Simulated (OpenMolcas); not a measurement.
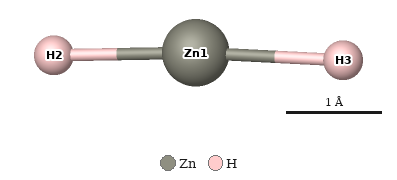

*The input geometry (ball-and-stick view, seen at a tilt; atoms are numbered from 1 in the order of the input). Sticks mark near contacts.*

ZnH₂: geometry relaxation (part 1 of 3)

- system: ZnH₂, SMILES [ZnH2]
- method: HF/def-TZVP, RHF (OpenMolcas 26.06)

The atoms were displaced at random from an optimised geometry.

Input file:
```
* H2Zn Hartree-Fock
>>> EXPORT MOLCAS_PRINT=2
&GATEWAY
Coord
3
angstrom
Zn       0.022574      -0.006798       0.045963
H        0.624630       1.361364       0.489145
H       -0.580286      -1.401349      -0.515489
Basis=def-TZVP
Group=NoSym
RICD
CDThreshold=0.01
>>> EXPORT MOLCAS_MAXITER=40
>>> Do While
&SEWARD
&SCF
PrOrbitals=0
&SLAPAF
HUpdate=MSP
>>> EndDo
```

Machine: 1 thread of Arm Neoverse V2, 24 GiB of memory available, shared host.

Command:
```bash
export MOLCAS_MEM=1860
pymolcas run.input > run.log
```

Output:
```
--- Start Module: gateway ---

                                              &GATEWAY

                       available to each process: 1.9 GB of memory, 1 thread

++    Symmetry information:
      ---------------------

                    Character Table for C1

                             E
                    a        1  x, y, xy, Rz, z, xz, Ry, yz, Rx, I
--

++    Basis set information:
      ----------------------

      Basis set label: ZN.DEF-TZVP.........

      Electronic valence basis set:
      ------------------
      Associated Effective Charge  30.000000 au
      Associated Actual Charge     30.000000 au
      Nuclear Model: Point charge

      Shell  nPrim  nBasis  Cartesian Spherical Contaminant
         s      17       6        X
         p      11       4        X
         d       6       3                 X

      Basis set label: H.DEF-TZVP.........

      Electronic valence basis set:
      ------------------
      Associated Effective Charge   1.000000 au
      Associated Actual Charge      1.000000 au
      Nuclear Model: Point charge

      Shell  nPrim  nBasis  Cartesian Spherical Contaminant
         s       5       3        X
         p       1       1        X
--

++    Molecular structure info:
      -------------------------

                    ************************************************
                    **** Cartesian Coordinates / bohr, angstrom ****
                    ************************************************

     Center  Label                x              y              z                     x              y              z
        1      ZN1              0.042659      -0.012846       0.086857              0.022574      -0.006798       0.045963
        2      H2               1.180380       2.572605       0.924350              0.624630       1.361364       0.489145
        3      H3              -1.096582      -2.648166      -0.974133             -0.580286      -1.401349      -0.515489

                    ***************************************
                    *    InterNuclear Distances / bohr    *
                    ***************************************

               1 ZN1           2 H2            3 H3
    1 ZN1      0.000000
    2 H2       2.946245        0.000000
    3 H3       3.060797        6.003769        0.000000

                    *******************************************
                    *    InterNuclear Distances / angstrom    *
                    *******************************************

               1 ZN1           2 H2            3 H3
    1 ZN1      0.000000
    2 H2       1.559086        0.000000
    3 H3       1.619704        3.177058        0.000000
--

            Nuclear Potential Energy             20.15038201 au

--- Stop Module: gateway /rc=_RC_ALL_IS_WELL_ ---

>>> EXPORT MOLCAS_MAXITER = 40

--- Start Module: seward ---

                                              &SEWARD

                       available to each process: 1.9 GB of memory, 1 thread

               SEWARD will generate:
                  Multipole Moment integrals up to order  2
                  Kinetic Energy integrals
                  Nuclear Attraction integrals (point charge)
                  One-Electron Hamiltonian integrals
                  Velocity integrals
                  Orbital angular momentum around (  0.0426  -0.0136   0.0834 )
                  Velocity quadrupole around (  0.0426  -0.0136   0.0834 )
                  RI decomposed two-electron repulsion integrals stored Cholesky style
                   - acCD auxiliary basis
                   - CD Threshold:   1.00E-02

                   Integrals are discarded if absolute value <: 1.00E-14
                   Integral cutoff threshold is set to       <: 1.00E-16

            Nuclear Potential Energy             20.15038201 au

      Basis set specifications :
      Symmetry species         a
      Basis functions           45

--- Stop Module: seward /rc=_RC_ALL_IS_WELL_ ---

--- Start Module: scf ---

                                                &SCF

                       available to each process: 1.9 GB of memory, 1 thread

++    Input section:
      --------------

      Header of the integral files:

      Cartesian coordinates in angstrom:
      -----------------------------------------------------
      No.  Label        X            Y            Z
      -----------------------------------------------------
       1   ZN1        0.02257400  -0.00679800   0.04596300
       2   H2         0.62463000   1.36136400   0.48914500
       3   H3        -0.58028600  -1.40134900  -0.51548900
      -----------------------------------------------------
      Nuclear repulsion energy =   20.15038201
--

++    Orbital specifications:
      -----------------------

      Symmetry species               1
                                     a
      Frozen orbitals                0
      Occupied orbitals             16
      Secondary orbitals            29
      Deleted orbitals               0
      Total number of orbitals      45
      Number of basis functions     45
--

      Molecular charge                           0.000

++    Optimization specifications:
      ----------------------------

      SCF Algorithm: LK-RI/DF
      LK screening threshold:                     4.50E-02
      Local-Exchange (LK) algorithm.
       - the density matrix is decomposed
      The actual AO density is used
      Number of density matrices in core                 5
      Maximum number of NDDO SCF iterations            400
      Maximum number of HF SCF iterations              400
      Threshold for SCF energy change             1.00E-09
      Threshold for density matrix                1.00E-04
      Threshold for Fock matrix                   1.50E-04
      Threshold for linear dependence             1.00E-09
      Threshold at which DIIS is turned on        1.50E-01
      Maximum depth in the DIIS procedure                5
      Maximum depth in the BFGS Hessian update          30
      Threshold at which QNR/C2DIIS is turned on  7.50E-02
      Threshold for Norm(delta) (QNR/C2DIIS)      1.00E-03
      All orbitals punched on: SCFORB
--

      Input vectors read from INPORB
      Orbital file label: *Guess orbitals

++ Convergence information
                                   SCF        iterations: Energy and convergence statistics

Iter     Tot. SCF        One-elec.       Two-elec.     Energy      Max Dij or  Max Fij      DNorm      TNorm      AccCon     Time
         Energy          Energy          Energy        Change      Delta Norm                                                in Sec.

 The total and one-electron energies are shifted by a value of      1000. a.u.

   1  -778.740330788 -1523.237286168   724.346573367   0.00E+00    3.86E-01*   8.42E-01*    7.97E+00   2.57E+02   None         0.
   2  -778.923507407 -1524.443500593   725.369611172  -1.83E-01*   5.48E-02*   2.66E-02*    7.95E+00   2.57E+02   EDIIS        0.
   3  -778.926928959 -1524.654698391   725.577387418  -3.42E-03*   6.38E-03*   6.69E-03*    7.95E+00   2.57E+02   c2DIIS       0.
   4  -778.927178258 -1524.547881000   725.470320729  -2.49E-04*   2.21E-03*   1.64E-03*    7.95E+00   2.57E+02   QNRc2DIIS    0.
   5  -778.927187633 -1524.726855605   725.649285958  -9.37E-06*   1.25E-03*   1.56E-03*    7.95E+00   2.57E+02   QNRc2DIIS    0.
   6  -778.927196862 -1524.641378262   725.563799387  -9.23E-06*   4.45E-04    1.77E-04*    7.95E+00   2.57E+02   QNRc2DIIS    0.
   7  -778.927197173 -1524.634625821   725.557046634  -3.12E-07*   5.80E-05    1.97E-05     7.95E+00   2.57E+02   QNRc2DIIS    0.
   8  -778.927197178 -1524.634801758   725.557222567  -4.73E-09*   3.19E-06    1.32E-06     7.95E+00   2.57E+02   QNRc2DIIS    0.
   9  -778.927197178 -1524.634798017   725.557218825  -2.73E-11    5.21E-07    2.30E-07     7.95E+00   2.57E+02   QNRc2DIIS    0.

       Convergence after   9 Iterations
--

 *****************************************************************************************************************************
 *                                             SCF/KS-DFT Program, Final results                                             *
 *                                                       Final Results                                                       *
 *****************************************************************************************************************************

::    Total SCF energy                              -1778.9271971780
      One-electron energy                           -2524.6347980168
      Two-electron energy                             725.5572188252
      Nuclear repulsion energy                         20.1503820136
      Kinetic energy (interpolated)                  1778.8419711475
      Virial theorem                                    1.0000479110
      Total spin, S(S+1)                                0.0000000000
      Total spin, S                                     0.0000000000
      Max non-diagonal density matrix element           0.0000005907
      Max non-diagonal Fock matrix element              0.0000000812

      No orbitals printed

++    Molecular charges:
      ------------------

      Mulliken charges per centre
      ---------------------------

                ZN1     H2      H3
      Total   29.3738  1.3083  1.3180

      N-E      0.6262 -0.3083 -0.3180

      Total electronic charge=   32.000000

      Total            charge=   -0.000000
--

++    Molecular properties:
      ---------------------

      Charge (e):
                      =   -0.0000
      Dipole Moment (debye):
      Origin of the operator (angstrom)=    0.0226   -0.0072    0.0442
                   X=  8.7290E-03               Y=  7.0621E-02               Z=  2.4974E-01           Total=  2.5968E-01
      Quadrupole Moment (debye*angstrom):
      Origin of the operator (angstrom)=    0.0226   -0.0072    0.0442
                  XX= -1.5862E+01              XY= -2.9202E+00              XZ= -1.0628E+00              YY= -2.1285E+01
                  YZ= -2.4385E+00              ZZ= -1.5482E+01
      In traceless form (debye*angstrom)
                  XX=  2.5215E+00              XY= -4.3803E+00              XZ= -1.5942E+00              YY= -5.6127E+00
                  YZ= -3.6577E+00              ZZ=  3.0912E+00
--

--- Stop Module: scf /rc=_RC_ALL_IS_WELL_ ---

--- Start Module: slapaf ---

                                              &SLAPAF

                       available to each process: 1.9 GB of memory, 1 thread

--- Stop Module: slapaf /rc=_RC_INVOKED_OTHER_MODULE_ ---

--- Start Module: alaska ---

                                              &ALASKA

                       available to each process: 1.9 GB of memory, 1 thread

                     Threshold for contributions to the gradient: 1.000E-07

                    ********************************************
                    * Symmetry Adapted Cartesian Displacements *
                    ********************************************

           Irreducible representation : a
           Basis function(s) of irrep: x, y, xy, Rz, z, xz, Ry, yz, Rx, I

 Basis Label        Type   Center Phase
   1   ZN1          x         1     1
   2   ZN1          y         1     1
   3   ZN1          z         1     1
   4   H2           x         2     1
   5   H2           y         2     1
   6   H2           z         2     1
   7   H3           x         3     1
   8   H3           y         3     1
   9   H3           z         3     1

                     No automatic utilization of translational and rotational invariance of the energy is employed.

 RI-ERI gradients!

 **************************************************
 *              Molecular gradients               *
 **************************************************

  Irreducible representation: a
 ------------------------------------------------------------------------------------------
                              X                       Y                       Z
 ------------------------------------------------------------------------------------------
  ZN1               4.76889580676498E-03    1.15960936894704E-02    7.14848392364587E-03
  H2               -1.56064119854049E-03   -3.86107005081016E-03   -2.65568187936949E-03
  H3               -3.20825460821883E-03   -7.73502363864687E-03   -4.49280204427871E-03
 ------------------------------------------------------------------------------------------

--- Stop Module: alaska /rc=_RC_ALL_IS_WELL_ ---

--- Start Module: slapaf ---

                                              &SLAPAF

                       available to each process: 1.9 GB of memory, 1 thread

++       Slapaf input parameters:
         ------------------------

 Maximum number of iterations:                40
 Convergence test a la Schlegel.
 Convergence criterion on gradient/para.<=: 3.0E-04
 Convergence criterion on step/parameter<=: 3.0E-04
 Convergence criterion on energy change <=: 0.0E+00
 Parameters for step-restricted optimization
 Maximum step length (initial seed):       3.00E-01

 -RFO activated with parameters:
   Maximum number of data points used in RFO:      5
 Line search is performed

 -Optimization for minimum.
  Optimization method: RS-RFO.

 -Initial Hessian guessed by Hessian Model Function (HMF).
  HMF augmented with weak interactions.

 -Hessian update method: Murtagh-Sargent-Powell
  Maximum number of points in Hessian update:  5

 -Relaxation will be done on non-redundant internal coordinates, based on
  force constant weighted redundant internal coordinates.

--

 ******************************************
 * Statistics of the internal coordinates *
 ******************************************
 Translations and Rotations:         0
 Bonds                     :         2
 Angles                    :         2
 Torsions                  :         0
 Out-of-plane angles       :         0

**********************************************************************************************************************
*                                    Energy Statistics for Geometry Optimization                                     *
**********************************************************************************************************************
                       Energy     Grad      Grad              Step                 Estimated   Geom       Hessian
Iter      Energy       Change     Norm      Max    Element    Max     Element     Final Energy Update Update   Index
  1  -1778.92719718  0.00000000 0.017973 -0.009583 nrc001  -0.027325  nrc001    -1778.92741262 RS-RFO  None      0

       +----------------------------------+----------------------------------+
       +    Cartesian Displacements       +    Gradient in internals         +
       +  Value      Threshold Converged? +  Value      Threshold Converged? +
 +-----+----------------------------------+----------------------------------+
 + RMS + 2.1236E-02  1.2000E-03     No    + 1.0377E-02  3.0000E-04     No    +
 +-----+----------------------------------+----------------------------------+
 + Max + 2.8701E-02  1.8000E-03     No    + 9.5834E-03  4.5000E-04     No    +
 +-----+----------------------------------+----------------------------------+

 Convergence not reached yet!

*****************************************************************************************************************
*****************************************************************************************************************

++ Geometry section

********************************************************************************
  Geometrical information of the new structure
********************************************************************************

 *********************************************************
 * Nuclear coordinates for the next iteration / bohr     *
 *********************************************************
  ATOM              X               Y               Z
  ZN1              0.042835       -0.018351        0.058690
  H2               1.177383        2.568694        0.936027
  H3              -1.093762       -2.638749       -0.957643

 *********************************************************
 * Nuclear coordinates for the next iteration / angstrom *
 *********************************************************
  ATOM              X               Y               Z
  ZN1              0.022667       -0.009711        0.031057
  H2               0.623044        1.359294        0.495324
  H3              -0.578794       -1.396366       -0.506763
```

The OpenMolcas run behind this (3 atoms in its input) needed 6.9 s on one thread of Arm Neoverse V2. The machine was shared with other jobs.
